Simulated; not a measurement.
# How strongly the parts of h-BN/fluorographene heterobilayer (74 atoms) bind, part 3 of 3

Aim: the interaction energy between the two parts of h-BN/fluorographene heterobilayer (74 atoms) and its distance dependence.

Kohn-Sham DFT, LDA, PAW (set soft_2), plane waves.

So far. Step 3 (Relaxation): The relaxation converged after 4 steps, 0.545 eV below its start, with a largest force component of 0.017 eV/Å. Step 6 (The upper part alone): The whole (-31699.110 eV) less the lower (-6841.762 eV) and the upper part (-24856.938 eV) leaves -0.410 eV.

## Step 7: Upper part moved by +0.3 Å

Moving the upper part rigidly maps the well in which it sits.

input.yaml

```yaml
crystal:
  lattice:
    - [9.0175, 0.0, 0.0]
    - [-4.50875, 7.80938, 0.0]
    - [0.0, 0.0, 22.15]
  atoms:
    - { symbol: B, position: [0.25643, 0.89773, 0.36093] }
    - { symbol: "N", position: [0.20513, 0.71823, 0.36095] }
    - { symbol: B, position: [0.33332, 0.66694, 0.36093] }
    - { symbol: "N", position: [0.28204, 0.48746, 0.36093] }
    - { symbol: B, position: [0.56409, 0.97461, 0.36088] }
    - { symbol: "N", position: [0.51282, 0.79514, 0.36096] }
    [... 62 atom lines left out ...]
    - { symbol: F, position: [0.34713, 0.68033, 0.50718] }
    - { symbol: F, position: [0.34701, 0.51361, 0.65141] }
    - { symbol: C, position: [0.34708, 0.18026, 0.56826] }
    - { symbol: C, position: [0.34706, 0.0136, 0.59038] }
    - { symbol: F, position: [0.34714, 0.18039, 0.50719] }
    - { symbol: F, position: [0.34702, 0.01355, 0.65141] }
kpoints:
  mp_grid: { grid: [3, 3, 1] }
hamiltonian:
  xc: lda
scf:
  occupations: { method: fermi_dirac, width: 0.05 }
output:
  forces: true
  eigenvalues: true
```

Run with:

```bash
$ dft run input.yaml --threads 4 --pin off --max-ram 15872MiB --backend cpu --events-out ev --progress --plain --runs-dir out
```

Numbers of over 12 decimals in the logs are rounded to 6 here.

The log of the run:

```text
[...]
Crystal: 74 atoms, lattice volume = 1559.827 Å³
Basis set: ecut = 420 eV, 30387 PW (Γ)
Bands: 258, of which v1, the nominal top of the filled ones, is band 184 counted from 1 (183 counted from 0)
Symmetry: 1 space group operations
[...]
k-points: 5 of 9 (time reversal used)
[...]
SCF iter   1: F=—  HF=-31699.320659 eV  |F-HF|=—  |Δ(HF+E_count)|=         —  Δρ=8.13e-3  dr2=8.44e-1  ethr=1.77e-3  ⟨swp⟩=7.8  Hψ=6291  notcnv=0  defer=288
[...]
SCF iter   9: F=-31699.036564 eV  HF=-31699.036564 eV  |F-HF|=4.23e-9  |Δ(HF+E_count)|=   5.92e-8  Δρ=8.89e-7  dr2=7.62e-9  ethr=2.72e-11  ⟨swp⟩=16.6  Hψ=5215  notcnv=0
SCF 1 converged in 9 iterations: F = -31699.036564 eV  dr2 = 7.62e-9
[...]
SCF converged after 9 iterations
Free energy (F): -31699.036564 eV
[...]
Internal energy: -31699.036563 eV  (E = F + TS)
E sigma→0 (E₀):  -31699.036563 eV
Entropy (-TS):   -0.000001 eV (-0.000 meV/atom)
Fermi energy:    -0.558570 eV
[...]
--- Forces (eV/Å), atoms counted from 1 ---
  atom   1  B     -0.00748110    -0.00129182     0.02338985
  atom   2  N     -0.00212834     0.00128045     0.00331664
  atom   3  B      0.00313448     0.00103494     0.02528435
  atom   4  N     -0.00300492    -0.00257238     0.00492427
  atom   5  B     -0.00380606     0.00399026     0.02222766
  atom   6  N     -0.00074798    -0.00408313     0.00430898
  atom   7  B      0.00090945    -0.00013311     0.01889628
  atom   8  N      0.00467148    -0.00393011     0.00522722
  atom   9  B      0.00421614     0.00221310     0.02309714
  atom  10  N      0.00081069    -0.00447856     0.01406028
  atom  11  B      0.00056495     0.00634699     0.02202117
  atom  12  N     -0.00639961    -0.00488181     0.01400779
  atom  13  B     -0.00114413     0.00064571     0.01777507
  atom  14  N     -0.00494320    -0.00071795     0.00545518
[...]
atom  73  F      0.00097551    -0.00070883    -0.01272460
  atom  74  F     -0.00133406     0.00111937     0.00065900
  max |Σ_I F_I| component: 3.61e-3 eV/Å
--- Band table (eV; the first three rows and the last of 5) ---
[...]
```

The job ended after 84 s (4 threads of Arm Neoverse V1, shared host; peak memory 6.5 GiB).

Upper part moved by +0.3 Å: the energy stands 0.0734 eV above that of the reference.

## Step 8: Upper part moved by -0.3 Å

Another point of the curve.

input.yaml: that of step 7 with these lines changed.

```diff
@@ -13,8 +13,8 @@
     [... 62 atom lines left out ...]
-    - { symbol: F, position: [0.34713, 0.68033, 0.50718] }
-    - { symbol: F, position: [0.34701, 0.51361, 0.65141] }
-    - { symbol: C, position: [0.34708, 0.18026, 0.56826] }
-    - { symbol: C, position: [0.34706, 0.0136, 0.59038] }
-    - { symbol: F, position: [0.34714, 0.18039, 0.50719] }
-    - { symbol: F, position: [0.34702, 0.01355, 0.65141] }
+    - { symbol: F, position: [0.34713, 0.68033, 0.4801] }
+    - { symbol: F, position: [0.34701, 0.51361, 0.62433] }
+    - { symbol: C, position: [0.34708, 0.18026, 0.54118] }
+    - { symbol: C, position: [0.34706, 0.0136, 0.5633] }
+    - { symbol: F, position: [0.34714, 0.18039, 0.48011] }
+    - { symbol: F, position: [0.34702, 0.01355, 0.62433] }
 kpoints:
```

The log of the run:

```text
[...]
Crystal: 74 atoms, lattice volume = 1559.827 Å³
Basis set: ecut = 420 eV, 30387 PW (Γ)
Bands: 258, of which v1, the nominal top of the filled ones, is band 184 counted from 1 (183 counted from 0)
Symmetry: 1 space group operations
[...]
k-points: 5 of 9 (time reversal used)
[...]
SCF iter   1: F=—  HF=-31699.200978 eV  |F-HF|=—  |Δ(HF+E_count)|=         —  Δρ=8.55e-3  dr2=9.85e-1  ethr=1.77e-3  ⟨swp⟩=8.0  Hψ=6294  notcnv=0  defer=299
[...]
SCF iter   9: F=-31698.848029 eV  HF=-31698.848029 eV  |F-HF|=3.46e-9  |Δ(HF+E_count)|=   1.66e-8  Δρ=1.08e-6  dr2=8.62e-9  ethr=2.72e-11  ⟨swp⟩=16.6  Hψ=5260  notcnv=0
SCF 1 converged in 9 iterations: F = -31698.848029 eV  dr2 = 8.62e-9
[...]
SCF converged after 9 iterations
Free energy (F): -31698.848029 eV
[...]
Internal energy: -31698.848026 eV  (E = F + TS)
E sigma→0 (E₀):  -31698.848028 eV
Entropy (-TS):   -0.000003 eV (-0.000 meV/atom)
Fermi energy:    -0.540176 eV
[...]
Σ components = -31698.848029   (vs F -31698.848029, Δ=0.00e0)
--- Forces (eV/Å), atoms counted from 1 ---
  atom   1  B      0.00782409     0.01035039    -0.09475670
  atom   2  N     -0.00277975    -0.00829612    -0.05548986
  atom   3  B     -0.00065814    -0.00468441    -0.10482947
  atom   4  N      0.00649298     0.00920426    -0.06032016
[...]
atom  74  F      0.00101271    -0.00167573    -0.00342828
  max |Σ_I F_I| component: 1.99e-3 eV/Å
--- Band table (eV; the first three rows and the last of 5) ---
[...]
```

The job ended after 85 s (4 threads; peak memory 6.5 GiB).

Upper part moved by -0.3 Å: the energy stands 0.262 eV above that of the reference.

## Step 9: Upper part moved by +0.8 Å

Another point of the curve.

Input and log are left out; they have the form of those shown for this kind of step.

It took 81 s on 4 threads of Arm Neoverse V1, shared host; peak memory 6.5 GiB.

Upper part moved by +0.8 Å: the energy stands 0.259 eV above that of the reference.

## Step 10: Upper part moved by +1.6 Å

Another point of the curve.

input.yaml: that of step 8 with these lines changed.

```diff
@@ -13,8 +13,8 @@
     [... 62 atom lines left out ...]
-    - { symbol: F, position: [0.34713, 0.68033, 0.4801] }
-    - { symbol: F, position: [0.34701, 0.51361, 0.62433] }
-    - { symbol: C, position: [0.34708, 0.18026, 0.54118] }
-    - { symbol: C, position: [0.34706, 0.0136, 0.5633] }
-    - { symbol: F, position: [0.34714, 0.18039, 0.48011] }
-    - { symbol: F, position: [0.34702, 0.01355, 0.62433] }
+    - { symbol: F, position: [0.34713, 0.68033, 0.56587] }
+    - { symbol: F, position: [0.34701, 0.51361, 0.7101] }
+    - { symbol: C, position: [0.34708, 0.18026, 0.62695] }
+    - { symbol: C, position: [0.34706, 0.0136, 0.64907] }
+    - { symbol: F, position: [0.34714, 0.18039, 0.56588] }
+    - { symbol: F, position: [0.34702, 0.01355, 0.7101] }
 kpoints:
```

The log of the run:

```text
[...]
Crystal: 74 atoms, lattice volume = 1559.827 Å³
Basis set: ecut = 420 eV, 30387 PW (Γ)
Bands: 258, of which v1, the nominal top of the filled ones, is band 184 counted from 1 (183 counted from 0)
Symmetry: 1 space group operations
[...]
k-points: 5 of 9 (time reversal used)
[...]
SCF iter   1: F=—  HF=-31698.860851 eV  |F-HF|=—  |Δ(HF+E_count)|=         —  Δρ=7.69e-3  dr2=5.94e-1  ethr=1.77e-3  ⟨swp⟩=7.8  Hψ=5901  notcnv=0  defer=290
[...]
SCF iter   8: F=-31698.727908 eV  HF=-31698.727908 eV  |F-HF|=3.27e-8  |Δ(HF+E_count)|=   3.54e-7  Δρ=1.82e-6  dr2=4.77e-8  ethr=2.72e-11  ⟨swp⟩=16.8  Hψ=5621  notcnv=0
SCF 1 converged in 8 iterations: F = -31698.727908 eV  dr2 = 4.77e-8
[...]
SCF converged after 8 iterations
Free energy (F): -31698.727908 eV
[...]
Internal energy: -31698.727907 eV  (E = F + TS)
E sigma→0 (E₀):  -31698.727907 eV
Entropy (-TS):   -0.000001 eV (-0.000 meV/atom)
Fermi energy:    -0.557300 eV
[...]
Σ components = -31698.727908   (vs F -31698.727908, Δ=0.00e0)
--- Forces (eV/Å), atoms counted from 1 ---
  atom   1  B     -0.00864585    -0.00197647     0.00480560
  atom   2  N     -0.00190191     0.00145948    -0.00442739
  atom   3  B      0.00340387     0.00139712     0.00774170
  atom   4  N     -0.00338245    -0.00258224    -0.00252128
[...]
atom  74  F     -0.00169773     0.00156334     0.00188792
  max |Σ_I F_I| component: 3.78e-4 eV/Å
--- Band table (eV; the first three rows and the last of 5) ---
[...]
```

It took 78 s on 4 threads; peak memory 6.5 GiB; 5.1 min of CPU time.

Upper part moved by +1.6 Å: the energy stands 0.382 eV above that of the reference.

## Step 11: Interaction energy

Whole cell less its two parts, each frozen at the geometry of the whole and solved in the same cell with the same functional, so that energy zeros cancel. The upper part is 'layer 2' and the lower part 'layer 1'. The nearest atoms of the two parts stand 2.94 Å apart. The face is 70.42 Å².

```csv
functional,interaction energy (eV),"of it, the added dispersion term (eV)",per area (meV/Å²),per area (J/m²),per atom of the upper part (meV)
LDA,-0.410,-,-5.8,-0.09,-8.5
```

## Step 12: Energy against separation

The upper part is moved rigidly along the normal from its place in the reference.

```csv
shift (Å),energy change (eV),per area (meV/Å²),share of the binding lost (%),gap (eV)
-0.3,0.262,3.72,-,1.20
+0.0,0.000,0.00,-,1.28
+0.3,0.073,1.04,18,1.32
+0.8,0.259,3.68,63,1.33
+1.6,0.382,5.42,93,1.33
```

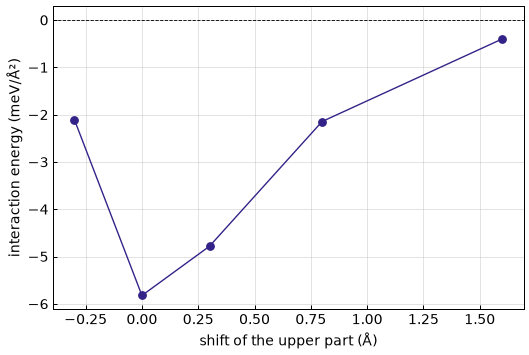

Interaction energy against the shift of the upper part; zero is the parts apart.

## Step 13: Levels of whole and parts

```csv
cell,gap (eV),"vacuum level at the upper face, over the highest filled level, or over E_F where no gap is given (eV)",moment (μB)
whole,1.28,6.07,no spin
lower part,4.57,6.11,no spin
upper part,3.10,7.87,no spin
```

## Step 14: Findings

The parts bind with 5.8 meV/Å² (0.410 eV for the cell) at the level LDA. LDA holds no long-range dispersion, so what binding it gives comes from the overlap of the layers' densities and dies out faster with distance than real dispersion. The curvature over ±0.3 Å is 0.85×10²⁰ N/m³, and the energy rises faster on the near side. At +1.6 Å, 93 % of the binding is lost. On the run's k-points the gap of the whole, 1.28 eV, lies 1.8 eV under the smaller of the parts', as staggered bands of the two parts or hybridisation would give.

Caveats: The parts are frozen, so the energy of their deformation isn't counted. No correction is made for dipoles across the vacuum, and the parts also feel their periodic images through it. The reference functional has no dispersion term, which matters for the binding between molecules or layers, where LDA binds through overlap of densities alone.

The DFT runs together took 15 min of wall time.

[Logs are printed without paths, hosts, clocks, repeated set-up lines and the standing remarks that a program may print on its own settings, such as how far it seeks lower states.]

[Hosts, paths, dates, database ids (printed as entryN), source tags and the programs' standing remarks are cut or masked in the printed files.]
